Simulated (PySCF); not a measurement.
## Excited-state calculation of C2H10BOPSi

- system: C2H10BOPSi
- method: TDDFT PBE0/def2-SVPD, vertical, gas phase, core orbitals frozen in the response (PySCF 2.14.0)

The geometry comes from this level: GFN2-xTB.

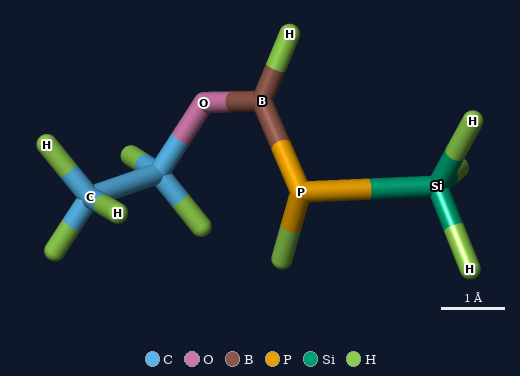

*The structure as given in the input (stick view, seen at a tilt).*

Input file:
```
{"job": {"kind": "uv", "xc": "PBE0", "basis": "def2-SVPD", "nstates": 6, "ntriplets": 2}, "charge": 0, "multiplicity": 1}
C     -2.518338    -0.479919    -0.003202
C     -1.681475     0.781607     0.162135
O     -0.733375     0.640347     1.200341
B      0.398694    -0.041959     1.148715
P      1.094286    -1.037992    -0.308028
Si     3.071425    -0.052813    -0.543313
H     -1.873828    -1.319331    -0.262038
H     -3.032835    -0.710409     0.926630
H     -3.251835    -0.337700    -0.792457
H     -2.315728     1.630226     0.439945
H     -1.169623     1.016792    -0.781366
H      1.009864    -0.061669     2.152932
H      0.462618    -0.414211    -1.364725
H      3.963080    -0.639401     0.454683
H      3.505885    -0.371815    -1.903079
H      3.063586     1.407191    -0.384298
```

The first line tells a small driver script what to run in PySCF; the rest is the geometry in Å.

Launch command:
```bash
OMP_NUM_THREADS=1 python <driver script> task.json out
```

What the program printed:
```
coarse grid: 13792 points
cycle   1  E = -812.2309073618  dE =  3.858e-01  |g| = 5.438e-01  |ddm| = 4.938e+00
cycle   2  E = -812.1383318213  dE =  9.258e-02  |g| = 8.816e-01  |ddm| = 1.555e+00
cycle   3  E = -812.2916078422  dE = -1.533e-01  |g| = 9.770e-02  |ddm| = 8.391e-01
cycle   4  E = -812.2935499796  dE = -1.942e-03  |g| = 3.209e-02  |ddm| = 1.728e-01
cycle   5  E = -812.2938196691  dE = -2.697e-04  |g| = 5.399e-03  |ddm| = 5.771e-02
cycle   6  E = -812.2938272207  dE = -7.552e-06  |g| = 1.074e-03  |ddm| = 1.491e-02
final grid: 122408 points
cycle   7  E = -812.3998187952  dE = -5.411e-05  |g| = 9.199e-03  |ddm| = 1.559e-01
cycle   8  E = -812.3998038685  dE =  1.493e-05  |g| = 1.299e-02  |ddm| = 2.803e-02
cycle   9  E = -812.3998371027  dE = -3.323e-05  |g| = 1.484e-03  |ddm| = 1.309e-02
cycle  10  E = -812.3998376201  dE = -5.174e-07  |g| = 2.977e-04  |ddm| = 2.237e-03
cycle  11  E = -812.3998376429  dE = -2.283e-08  |g| = 6.285e-05  |ddm| = 8.423e-04
cycle  12  E = -812.3998376441  dE = -1.221e-09  |g| = 1.930e-05  |ddm| = 2.045e-04
cycle  13  E = -812.3998376443  dE = -1.257e-10  |g| = 3.564e-06  |ddm| = 5.048e-05
```

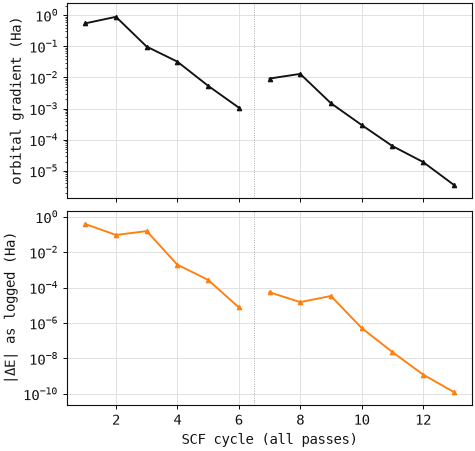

*Convergence of the self-consistent field: orbital gradient and size of the energy change against the SCF cycle. The dotted line marks the change from a coarse to the final integration grid.*

The first 6 cycles use a coarse grid, the final grid takes over at cycle 7, and the field converges after 13 cycles in all.

```
converged SCF energy = -812.3998376443

Static polarisability (au): isotropic 98.773, principal 83.765 89.132 123.421

Singlet excitations
state   eV       nm        f      main configurations
  1   5.3667    231.0   0.03604   H->L 0.89
  2   6.2086    199.7   0.06334   H-1->L 0.77
  3   6.2889    197.1   0.07567   H->L+1 0.90
  4   6.3894    194.0   0.01576   H->L+2 0.84
  5   6.7564    183.5   0.04986   H->L+3 0.76, H->L+2 0.09
  6   7.1336    173.8   0.00346   H->L+4 0.54, H->L+5 0.14, H->L+6 0.10

Triplet excitations (Tamm-Dancoff, eV): 4.6208 5.5581
```

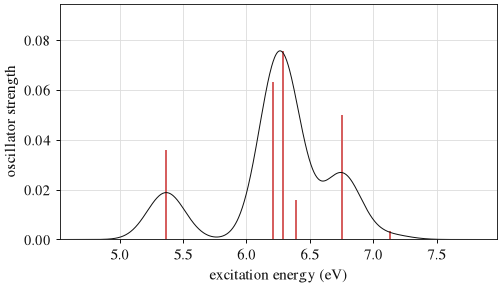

*Computed excitations as sticks (degenerate states added up, dark ones marked on the axis), with a Gaussian envelope of 0.35 eV full width at half maximum, scaled to the tallest.*

Of the 6 states the lowest lies at 5.37 eV (f = 0.036); the strongest line is at 6.29 eV, or 197 nm (f = 0.076).

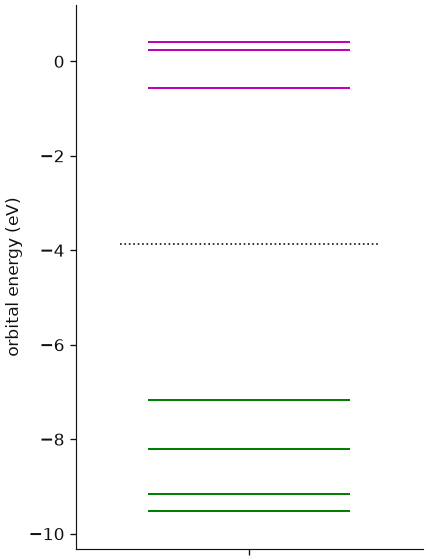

*Orbital energies near the frontier; the dotted line parts filled from empty levels, and levels within 0.02 eV of each other stand side by side.*

Highest filled −7.18 eV, lowest empty −0.56 eV, 6.62 eV apart.

Results in brief:

| quantity | value |
| --- | --- |
| outcome | converged |
| total energy | −812.399838 hartree |
| HOMO | −7.18 eV |
| LUMO | −0.56 eV |
| dipole moment | 1.96 D |
| mean polarisability | 98.77 a.u. |
| lowest singlet excitation | 5.37 eV |
| hardware | 1 CPU thread, shared host |
| wall time | 36 s |
| peak memory | 0.86 GiB |

Hardware used: one thread of Arm Neoverse V1. The machine was shared with other jobs.
